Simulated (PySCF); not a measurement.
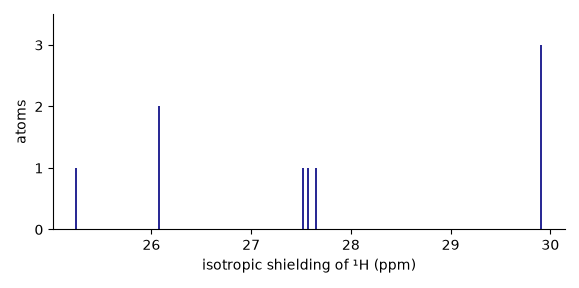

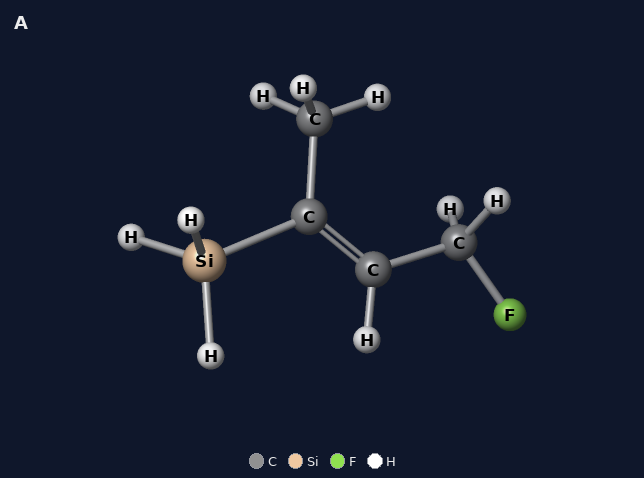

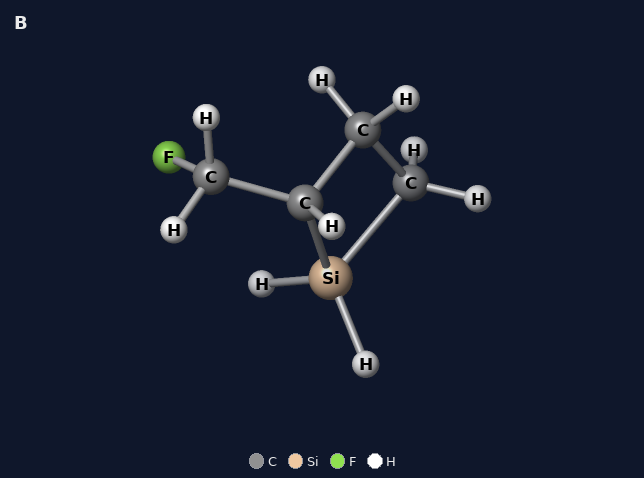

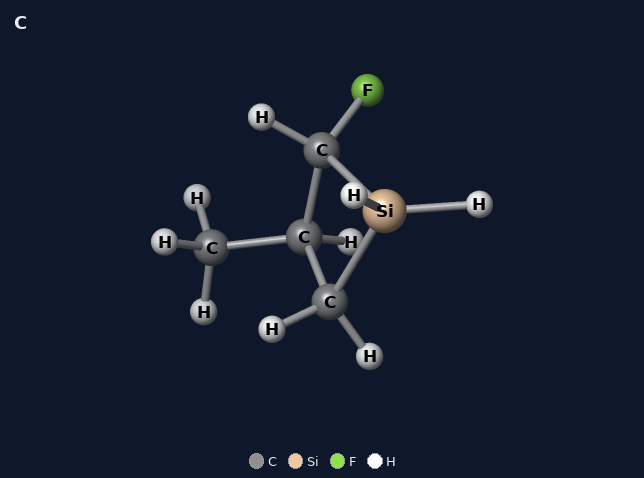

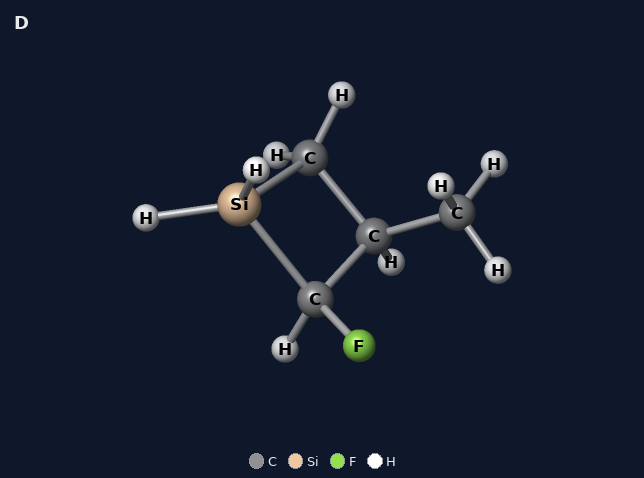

The sticks are computed shieldings of one of the molecules, for one fixed geometry (GFN2-xTB) with near-equal lines merged to their mean. Low shielding means a high chemical shift. Method: GIAO PBE0/pcSseg-1 NMR shielding, non-relativistic, gas phase (PySCF 2.14.0).

### Which molecule gives this pattern?

A, `C/C([SiH3])=C\CF`. Its 9 H atoms give lines at 25.25, 26.08 (2 atoms), 27.52, 27.57, 27.65, 29.91 (3 atoms) ppm.

The geometry is semi-empirical. Around Si such bond lengths and angles can be off by a tenth of an ångström or more and by several degrees, and values that hang on the shape move with them.

Timing: 4 timed runs behind this (PBE0/pcSseg-1 NMR shielding; inputs of 15 atoms) took 16 to 22 s of wall time each, on one thread of Arm Neoverse V1. The hosts were shared with other jobs.
